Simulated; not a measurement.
A series of calculations on AlGeH6OF

### Relaxation

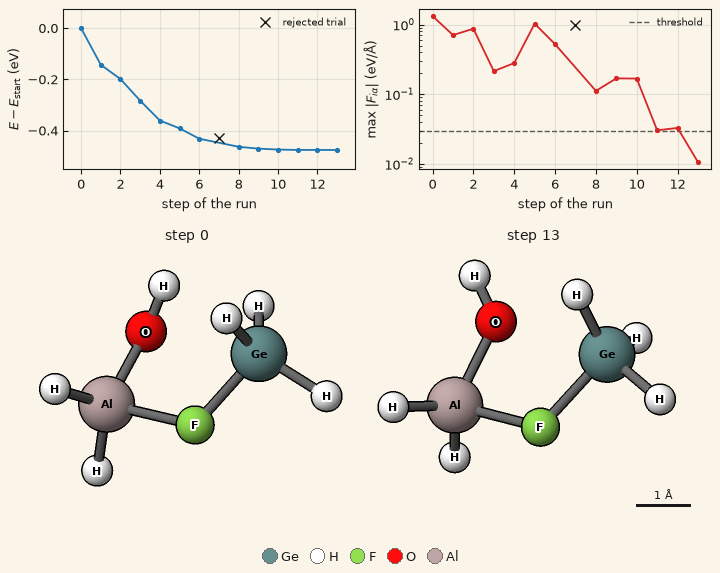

First and last geometry of a relaxation of AlGeH₆OF, with the history of the run. Style: ball-and-stick. Shown from a free direction.

The run was meant to prepare an end point of a later path (reaction) calculation, from a guessed geometry; whether the relaxed structure still is that end point isn't judged here.

These are results of RKS BHLYP-D4/def2-SVP, not measurements.

Input
```yaml
crystal:
  periodic: [false, false, false]
  atoms:
    - { symbol: Ge, position_ang: [0.191647, -0.148016, -0.001551] }
    - { symbol: H, position_ang: [-0.11859, 0.211952, 1.459142] }
    - { symbol: H, position_ang: [1.083616, 0.813361, -0.768394] }
    - { symbol: F, position_ang: [-1.371974, 0.016552, -0.911916] }
    - { symbol: H, position_ang: [0.510579, -1.619916, -0.214506] }
    - { symbol: O, position_ang: [-2.370266, -0.263577, 1.504408] }
    - { symbol: Al, position_ang: [-3.053252, -0.514659, -0.060866] }
    - { symbol: H, position_ang: [-3.154444, -2.007901, -0.581718] }
    - { symbol: H, position_ang: [-4.064893, 0.604274, -0.499127] }
    - { symbol: H, position_ang: [-1.666823, -0.68347, 2.022727] }
basis:
  gaussian: { orbitals: def2-SVP }
hamiltonian:
  xc: { name: BHLYP }
  dispersion: d4
relax:
  f_tol: 0.03
  max_steps: 50
```

Launched with:
```bash
dft run input.yaml --threads 2 --pin off --max-ram 3072MiB --backend cpu --events-out ev --progress --plain --runs-dir out
```

**Did the run converge, and what did it change?**

It converged. After 12 accepted moves (13 points after the start) the energy has fallen by 0.475 eV. The largest force component goes from 1.3 to 0.011 eV/Å. The line search rejected the trial step at point 7 of the run, counted from 0. H2 moves most after the best rigid fit: 0.90 Å. Largest moves by element: H 0.90 Å, O 0.63 Å, Ge 0.18 Å, Al 0.09 Å, F 0.04 Å. Among the contacts that change: Ge1–O6 2.974 → 2.517 Å, F4–Al7 1.958 → 1.890 Å, O6–Al7 1.726 → 1.759 Å, Ge1–F4 1.817 → 1.849 Å. Bond angles that change, for instance: F4–Ge1–H5 101.4° → 109.6°, F4–Al7–O6 90.9° → 83.5°, H3–Ge1–F4 101.2° → 94.0°. Among other motions, groups turn about O6–Al7 by about 80°, Ge1–F4 by about 25°, F4–Al7 by about 20°. The run took 26 s on 2 threads of Intel(R) Xeon(R) 6975P-C (Granite Rapids) (shared host), peak memory 0.26 GiB.

### Relaxation

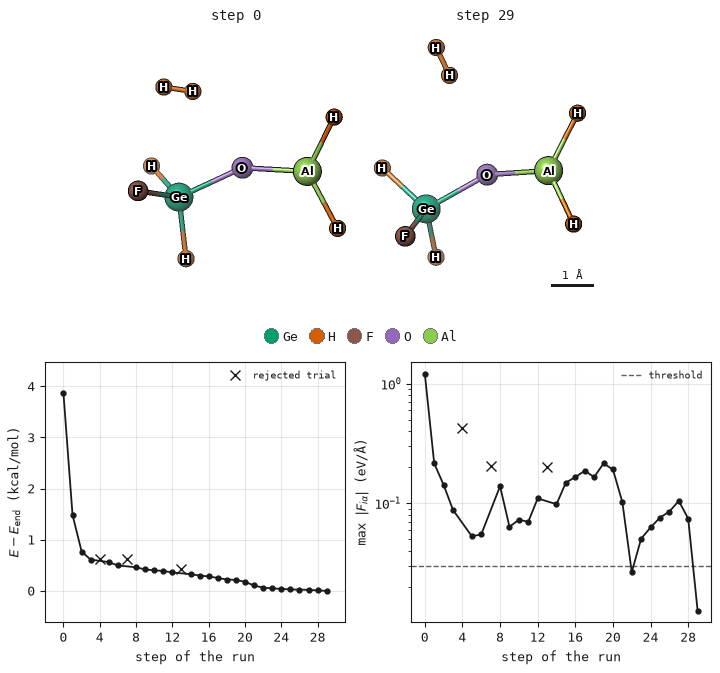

First and last geometry of a relaxation of AlGeH₆OF, with the history of the run. A ball-and-stick model, seen at a tilt.

The run was meant to prepare an end point of a later path (reaction) calculation, from a guessed geometry; whether the relaxed structure still is that end point isn't judged here.

The calculation used RKS BHLYP-D4/def2-SVP. (no spin polarisation; force threshold 0.03 eV/Å; at most 50 steps)

What do the curves and the structures tell?

It converged. Over 26 accepted moves (29 points after the start) the energy falls by 3.86 kcal/mol. The largest force component goes from 1.2 to 0.013 eV/Å. The line search rejected the trial steps at points 4, 7, 13 of the run, counted from 0. The forces were under the threshold at step 22 (counted from 0), but the run went on from there. The largest move after the best rigid fit is that of the F atom, 1.19 Å. Largest moves by element: F 1.19 Å, H 1.13 Å, Ge 0.29 Å, O 0.22 Å, Al 0.21 Å. Some distances before and after: H–H 0.714 → 0.754 Å, Ge–O 1.754 → 1.735 Å. Among other motions, groups turn about Ge–O by about 50°.

Limits of the set-up: the start holds two separate molecules, 2.2 Å apart at their closest, whose relative position is a soft coordinate.

### Path

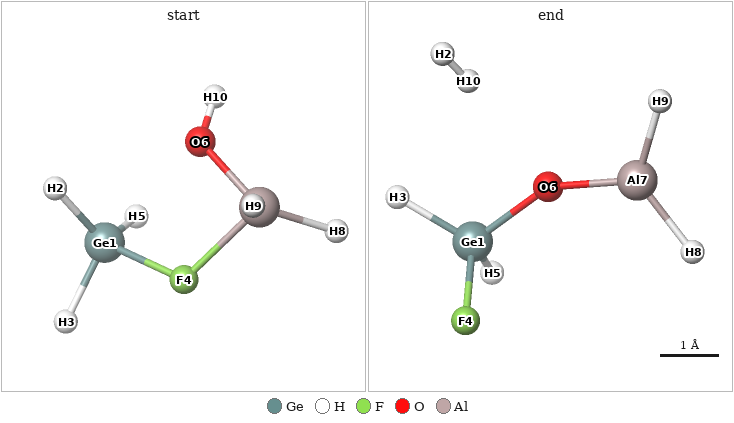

The two relaxed end points of a path for AlGeH6OF. The picture is a ball-and-stick view, seen at a tilt.

Computed with an electronic-structure code, RKS BHLYP-D4/def2-SVP.

Settings: 5 movable images; climbing image; force threshold 0.05 eV/Å; iteration limit 60.

Start:
```xyz
10

Ge    0.1417   -0.0301    0.0890
H     0.0451    1.0358    1.1585
H     1.0643    0.4201   -1.0494
F    -1.3835    0.0123   -0.9556
H     0.4512   -1.4611    0.4789
O    -1.9657   -0.6814    1.3004
Al   -2.9942   -0.5118   -0.1168
H    -3.4348   -1.8629   -0.8073
H    -3.8959    0.7793   -0.1744
H    -2.0426   -1.2916    2.0249
```

End:
```xyz
10

Ge   -0.0016   -0.8432   -0.4052
H    -1.1017    1.8496    2.2819
H     0.9510    0.0050    0.4237
F    -0.1065   -0.1049   -1.9679
H     0.4110   -2.2926   -0.6322
O    -1.6020   -0.7542    0.2591
Al   -3.2885   -0.8549    0.0767
H    -3.8733   -1.5731   -1.1904
H    -4.1694   -0.2486    1.2219
H    -1.2333    1.2254    1.8806
```

### What barrier does the band find between them, and by what path?

The energy climbs by 2.92 eV to image 3 and then falls by 2.27 eV, so the end point sits at +0.65 eV. Breaking: F4–Al7 (1.89 → 4.21 at the top → 3.86 Å), Ge1–H2 (1.51 → 1.87 at the top → 3.96 Å), O6–H10 (0.95 → 1.15 at the top → 2.59 Å). Forming: Ge1–O6 (2.52 → 1.95 at the top → 1.74 Å), H2–H10 (3.24 → 1.09 at the top → 0.75 Å). The band converged in 43 iterations. The largest component of the band force went from 7.7 to 0.048 eV/Å. The climbing image converged on the top of the path. Its vibrational analysis gives one imaginary mode (1555i cm⁻¹), as a transition state must have.

Energies of the converged images:

```csv
image,path (Å),E (eV)
0,0.00,0.000
1,2.01,0.440
2,4.01,0.965
3,6.02,2.918
4,7.36,0.766
5,8.69,0.662
6,10.02,0.650
```

The geometry at the top of the path:

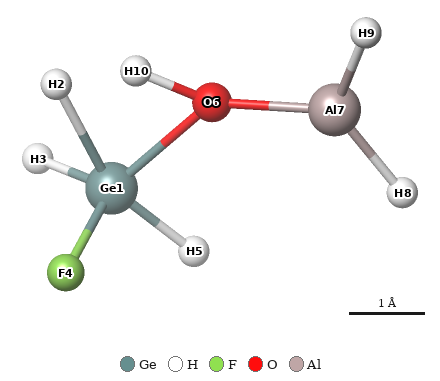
